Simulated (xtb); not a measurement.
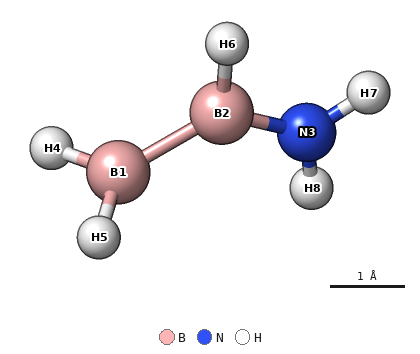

**Figure 1.** The starting structure (ball-and-stick view, seen at a tilt; atoms are numbered from 1 in the order of the input).

B$_{2}$NH$_{5}$: molecular dynamics

B$_{2}$NH$_{5}$, computed with GFN1-xTB (xtb 6.7.1).

The geometry was optimised with GFN1-xTB.

**The program's output**
```
* xtb version 6.7.1
   ID    Z sym.   atoms
    1    5 B      1, 2
    2    7 N      3
    3    1 H      4-8

           -------------------------------------------------
          |                Calculation Setup                |
           -------------------------------------------------

          program call               : xtb start.xyz --gfn 1 --md --input detailed.inp -P 1
          coordinate file            : start.xyz
          omp threads                :                     1

           -------------------------------------------------
          |                 G F N 1 - x T B                 |
           -------------------------------------------------

      * Hamiltonian:
        H0-scaling (s, p, d)           1.850000    2.250000    2.000000
        zeta-weighting                 0.000000
      * Dispersion:
        s8                             2.400000
        a1                             0.630000
        a2                             5.000000
        s9                             0.000000
      * Repulsion:
        kExp                           1.500000
        rExp                           1.000000
      * Coulomb:
        alpha                          2.000000
        third order                    atomic
        anisotropic                    false
      * Halogen bond correction:
        rad-scale                      1.300000
        damping                        0.440000

          ...................................................
          :                      SETUP                      :
          :.................................................:
          :  # basis functions                  22          :
          :  # atomic orbitals                  22          :
          :  # shells                           16          :
          :  # electrons                        16          :
          :  # halogen bonds                     0          :
          :  max. iterations                   250          :
          :  Hamiltonian                  GFN1-xTB          :
          :  restarted?                      false          :
          :  GBSA solvation                  false          :
          :  PC potential                    false          :
          :  electronic temp.          300.0000000     K    :
          :  accuracy                    1.0000000          :
          :  -> integral cutoff          0.2500000E+02      :
          :  -> integral neglect         0.1000000E-07      :
          :  -> SCF convergence          0.1000000E-05 Eh   :
          :  -> wf. convergence          0.2000000E-04 e    :
          :  Broyden damping             0.4000000          :
          :  net charge                          0          :
          :  unpaired electrons                  0          :
          ...................................................

 iter      E             dE          RMSdq      gap      omega  full diag
   1     -8.7827207 -0.878272E+01  0.773E+00    3.54       0.0  T
   2     -8.8002146 -0.174939E-01  0.460E+00    3.99       1.0  T
   3     -8.8015169 -0.130223E-02  0.774E-01    3.90       1.0  T
   4     -8.8028106 -0.129376E-02  0.117E-01    3.93       1.0  T
   5     -8.8028374 -0.268263E-04  0.173E-02    3.94       2.0  T
   6     -8.8028385 -0.110639E-05  0.332E-03    3.94      10.7  T
   7     -8.8028386 -0.272390E-07  0.283E-04    3.94     125.0  T
   8     -8.8028386 -0.114555E-09  0.129E-04    3.94     274.4  T
   9     -8.8028386 -0.508269E-10  0.309E-05    3.94    1143.3  T

   *** convergence criteria satisfied after 9 iterations ***

         #    Occupation            Energy/Eh            Energy/eV
      -------------------------------------------------------------
         1        2.0000           -0.7572283             -20.6052
         2        2.0000           -0.5748711             -15.6430
         3        2.0000           -0.5670843             -15.4312
         4        2.0000           -0.5400786             -14.6963
         5        2.0000           -0.4733985             -12.8818
         6        2.0000           -0.4581672             -12.4674
         7        2.0000           -0.4331582             -11.7868
         8        2.0000           -0.4164104             -11.3311 (HOMO)
         9                         -0.2717650              -7.3951 (LUMO)
        10                         -0.2093050              -5.6955
        11                         -0.1202057              -3.2710
        12                         -0.0720324              -1.9601
        13                         -0.0626072              -1.7036
       ...                                ...                  ...
        22                          0.6163026              16.7704
      -------------------------------------------------------------
                  HL-Gap            0.1446454 Eh            3.9360 eV
             Fermi-level           -0.3440877 Eh           -9.3631 eV

 SCC (total)                   0 d,  0 h,  0 min,  0.012 sec
 SCC setup                      ...        0 min,  0.000 sec (  1.396%)
 Dispersion                     ...        0 min,  0.000 sec (  0.524%)
 classical contributions        ...        0 min,  0.000 sec (  0.235%)
 integral evaluation            ...        0 min,  0.002 sec ( 16.754%)
 iterations                     ...        0 min,  0.002 sec ( 20.466%)
 molecular gradient             ...        0 min,  0.007 sec ( 58.624%)
 printout                       ...        0 min,  0.000 sec (  1.799%)

         :::::::::::::::::::::::::::::::::::::::::::::::::::::
         ::                     SUMMARY                     ::
         :::::::::::::::::::::::::::::::::::::::::::::::::::::
         :: total energy              -8.687382589526 Eh    ::
         :: gradient norm              0.000034566517 Eh/a0 ::
         :: HOMO-LUMO gap              3.936001287557 eV    ::
         ::.................................................::
         :: SCC energy                -8.802838575294 Eh    ::
         :: -> electrostatic           0.015299617584 Eh    ::
         :: repulsion energy           0.117036785503 Eh    ::
         :: dispersion energy         -0.001580799736 Eh    ::
         :: halogen bond corr.         0.000000000000 Eh    ::
         :: add. restraining           0.000000000000 Eh    ::
         :: total charge              -0.000000000000 e     ::
         :::::::::::::::::::::::::::::::::::::::::::::::::::::

           -------------------------------------------------
          |                Property Printout                |
           -------------------------------------------------

    * Orbital Energies and Occupations

         #    Occupation            Energy/Eh            Energy/eV
      -------------------------------------------------------------
         1        2.0000           -0.7572283             -20.6052
         2        2.0000           -0.5748711             -15.6430
         3        2.0000           -0.5670843             -15.4312
         4        2.0000           -0.5400786             -14.6963
         5        2.0000           -0.4733985             -12.8818
         6        2.0000           -0.4581672             -12.4674
         7        2.0000           -0.4331582             -11.7868
         8        2.0000           -0.4164104             -11.3311 (HOMO)
         9                         -0.2717650              -7.3951 (LUMO)
        10                         -0.2093050              -5.6955
        11                         -0.1202057              -3.2710
        12                         -0.0720324              -1.9601
        13                         -0.0626072              -1.7036
        14                         -0.0428648              -1.1664
        15                         -0.0409238              -1.1136
        16                          0.1974779               5.3736
        17                          0.2406905               6.5495
        18                          0.3477837               9.4637
        19                          0.3755689              10.2198
       ...                                ...                  ...
        22                          0.6163026              16.7704
      -------------------------------------------------------------
                  HL-Gap            0.1446454 Eh            3.9360 eV
             Fermi-level           -0.3440877 Eh           -9.3631 eV

  Mulliken/CM5 charges         n(s)   n(p)   n(d)
     1B     0.12338 -0.08316   1.083  1.793  0.000
     2B     0.16259  0.04220   0.967  1.870  0.000
     3N    -0.44758 -0.83744   1.434  4.014  0.000
     4H    -0.08190  0.02291   1.082  0.000  0.000
     5H    -0.08190  0.02291   1.082  0.000  0.000
     6H    -0.08665  0.02578   1.087  0.000  0.000
     7H     0.20738  0.40438   0.793  0.000  0.000
     8H     0.20468  0.40242   0.795  0.000  0.000

Wiberg/Mayer (AO) data.
largest (>0.10) Wiberg bond orders for each atom

 ---------------------------------------------------------------------------
     #   Z sym  total        # sym  WBO       # sym  WBO       # sym  WBO
 ---------------------------------------------------------------------------
     1   5 B    3.061 --     2 B    1.060     5 H    0.956     4 H    0.956
     2   5 B    3.416 --     3 N    1.377     1 B    1.060     6 H    0.915
     3   7 N    3.282 --     2 B    1.377     8 H    0.934     7 H    0.933
     4   1 H    0.997 --     1 B    0.956
     5   1 H    0.997 --     1 B    0.956
     6   1 H    0.990 --     2 B    0.915
     7   1 H    0.966 --     3 N    0.933
     8   1 H    0.963 --     3 N    0.934
 ---------------------------------------------------------------------------

Topologies differ in total number of bonds
Writing topology from bond orders to xtbtopo.mol

 dipole moment from electron density (au)
     X       Y       Z
   0.2857  -0.7992   0.4289  total (Debye):    2.417

           -------------------------------------------------
          | TOTAL ENERGY               -8.687382589526 Eh   |
          | GRADIENT NORM               0.000034566517 Eh/α |
          | HOMO-LUMO GAP               3.936001287557 eV   |
           -------------------------------------------------
           -------------------------------------------------
          |               Molecular Dynamics                |
           -------------------------------------------------
 trajectories on xtb.trj or xtb.trj.<n>

 MD time /ps        :    0.20
 dt /fs             :    0.25
 SCC accuracy       :    2.00
 temperature /K     :  300.00
 max steps          :   800
 block length (av.) :  5000
 dumpstep(trj) /fs  :   20.00    80
 dumpstep(coords)/fs: 1000.00  4000
 H atoms mass (amu) :     1
 # deg. of freedom  :    24
 SHAKE off
         time (ps)    <Epot>      Ekin   <T>   T     Etot       error
      0    0.00      0.00000   0.0656    0.    0.    -8.62183    0.0000
    200    0.05     -8.61507   0.0251  746.  661.    -8.62906   -0.0005
    400    0.10     -8.63693   0.0228  758.  600.    -8.63057    0.0009
    600    0.15     -8.64401   0.0246  755.  647.    -8.62948   -0.0002
 average properties
 Epot               :  -8.6471845419994260
 Epot (accurate SCC):  -8.6577901379095081
 Ekin               :   2.8283998880210375E-002
 Etot               :  -8.6189005431192154
 T                  :   744.28240552734758
 normal exit of md()

------------------------------------------------------------------------
------------------------------------------------------------------------
 total:
 *  cpu-time:     0 d,  0 h,  0 min,  6.611 sec
 * ratio c/w:     0.967 speedup
 SCF:
 *  cpu-time:     0 d,  0 h,  0 min,  0.009 sec
 * ratio c/w:     0.741 speedup
 MD:
 *  cpu-time:     0 d,  0 h,  0 min,  6.592 sec
 * ratio c/w:     0.968 speedup
```

**Standard error**
```
normal termination of xtb
```

**Trajectory as extended XYZ (Å, eV, eV/Å), 10 frames, from step=0 to step=9**
```
8
Properties=species:S:1:pos:R:3 step=0 time_fs=0.0 energy=-236.39572
B    -0.9659    0.6115   -0.7603
B     0.3650    0.2959    0.1135
N     0.7094   -0.9169    0.7127
H    -0.9929    0.5282   -1.9494
H    -1.9552    1.0774   -0.2852
H     1.1506    1.1912    0.2723
H     1.5514   -1.0472    1.2426
H     0.1376   -1.7400    0.6537
8
Properties=species:S:1:pos:R:3 step=1 time_fs=20.0 energy=-235.52974
B    -0.9608    0.5754   -0.6989
B     0.4400    0.4347    0.1517
N     0.6401   -0.9350    0.7202
H    -0.7279    0.4688   -1.9856
H    -2.2201    0.4750   -0.7070
H     1.4240    1.1166   -0.0141
H     1.5647   -1.3179    0.4910
H    -0.0118   -1.6445    0.9133
8
Properties=species:S:1:pos:R:3 step=2 time_fs=40.0 energy=-235.93776
B    -0.9302    0.5094   -0.7037
B     0.4489    0.4142    0.1534
N     0.6314   -0.8979    0.6193
H    -0.8315    0.6216   -1.8144
H    -1.9464    0.3658   -0.1724
H     1.4123    1.1105    0.0961
H     1.3599   -1.2649    1.2547
H    -0.2711   -1.3204    0.7819
8
Properties=species:S:1:pos:R:3 step=3 time_fs=60.0 energy=-235.63278
B    -0.9670    0.5788   -0.7384
B     0.5171    0.3338    0.0730
N     0.6319   -0.8847    0.6737
H    -1.3193    0.5406   -2.0162
H    -1.8998    0.5699    0.1613
H     1.1922    1.1865    0.6285
H     1.1099   -1.0793    1.5608
H     0.2952   -1.7706    0.2931
8
Properties=species:S:1:pos:R:3 step=4 time_fs=80.0 energy=-235.76188
B    -0.9664    0.6368   -0.7854
B     0.3487    0.2381    0.1172
N     0.7187   -0.9346    0.7223
H    -1.0839    0.8657   -1.8438
H    -1.7212    1.1822   -0.1462
H     0.6995    1.4192    0.3557
H     1.6083   -1.0123    1.2016
H     0.4732   -1.9005    0.4100
8
Properties=species:S:1:pos:R:3 step=5 time_fs=100.0 energy=-235.47023
B    -1.0417    0.7807   -0.7876
B     0.2205    0.1951    0.1812
N     0.8508   -0.9865    0.6927
H    -0.6188    0.7662   -2.0640
H    -2.2695    1.1788   -0.7032
H     1.0833    1.0214    0.1868
H     1.7207   -0.9247    1.1986
H     0.4100   -1.8511    1.1056
8
Properties=species:S:1:pos:R:3 step=6 time_fs=120.0 energy=-235.59513
B    -0.9533    0.6123   -0.7460
B     0.1976    0.2072    0.1605
N     0.7885   -0.8896    0.6605
H    -0.5751    0.7467   -1.7664
H    -1.6945    1.3659   -0.3775
H     0.8673    1.2945    0.2513
H     1.6832   -1.1535    1.0133
H     0.2079   -1.7314    0.8279
8
Properties=species:S:1:pos:R:3 step=7 time_fs=140.0 energy=-235.51365
B    -0.9975    0.6816   -0.8198
B     0.3668    0.3376    0.1927
N     0.7484   -0.9954    0.6978
H    -1.4440    0.2452   -1.9848
H    -2.0813    1.2889   -0.3839
H     1.0140    1.2433    0.5817
H     1.5270   -1.0154    1.3457
H     0.6838   -1.9165    0.3178
8
Properties=species:S:1:pos:R:3 step=8 time_fs=160.0 energy=-235.81256
B    -0.8983    0.5376   -0.6887
B     0.3814    0.3648    0.1239
N     0.6831   -0.9017    0.6064
H    -1.1423    0.0718   -1.7239
H    -1.6880    1.1933   -0.2648
H     0.8050    1.3487    0.7603
H     1.1422   -1.1237    1.4830
H     0.2681   -1.6948    0.2285
8
Properties=species:S:1:pos:R:3 step=9 time_fs=180.0 energy=-235.62725
B    -0.9661    0.5008   -0.7807
B     0.4618    0.4449    0.2912
N     0.6535   -0.8825    0.5860
H    -0.9672   -0.0289   -1.9451
H    -2.0403    0.7698   -0.1075
H     1.3867    1.1473    0.4679
H     1.3617   -1.3296    1.1385
H    -0.0784   -1.4988    0.4004
```

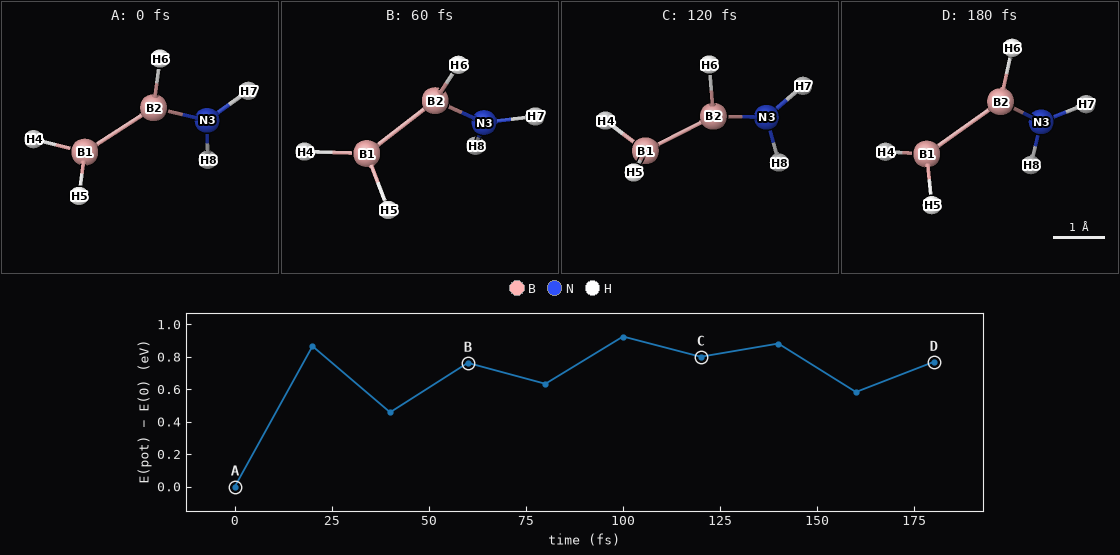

**Figure 2.** Frames of the molecular dynamics (ball-and-stick, seen at a tilt) above the curves, on which the letters mark them. The trajectory kept here has 10 frames over 180 fs. The potential energy ends 0.768 eV above its first value. After an unweighted best fit of the last frame on the first, the root-mean-square displacement is 0.32 Å.

This output came from the following input.

**Input (start.xyz)**
```
8

B     -0.965889     0.611467    -0.760274
B      0.365053     0.295871     0.113489
N      0.709386    -0.916912     0.712733
H     -0.992901     0.528187    -1.949363
H     -1.955225     1.077371    -0.285151
H      1.150574     1.191210     0.272285
H      1.551393    -1.047197     1.242601
H      0.137618    -1.740006     0.653680
```

**File .CHRG**
```
0
```

**File .UHF**
```
0
```

**File detailed.inp**
```
$md
   temp=300
   time=0.2
   step=0.25
   dump=20
   hmass=1
   shake=0
   nvt=false
$end
```

Command:
```bash
xtb start.xyz --gfn 1 --md --input detailed.inp -P 1 | tee xtb.out
```

**Key numbers**

| quantity | value |
| --- | --- |
| outcome | finished |
| trajectory | 10 frames kept, 180 fs |
| electrons treated | 16 |
| potential energy (first step) | −8.687383 hartree |
| dispersion energy (first step) | −0.001581 hartree |
| basis functions (first step) | 22 |
| hardware | 1 thread of Intel Xeon @ 2.50GHz (Skylake/Cascade Lake), 189 GiB of memory available, shared host |
| wall time | 6.9 s |
| peak memory | 0.071 GiB |

Settings chosen away from the usual ones: method = gfn1-xtb; task = md; geo = {"prev": "A"}; x = {"md_temperature": 300, "md_time": 0.2, "time_step": 0.25, "md_dump": 20, "hydrogen_mass": 1, "shake": 0, "nvt": "false"}. So short a trajectory is not equilibrated.
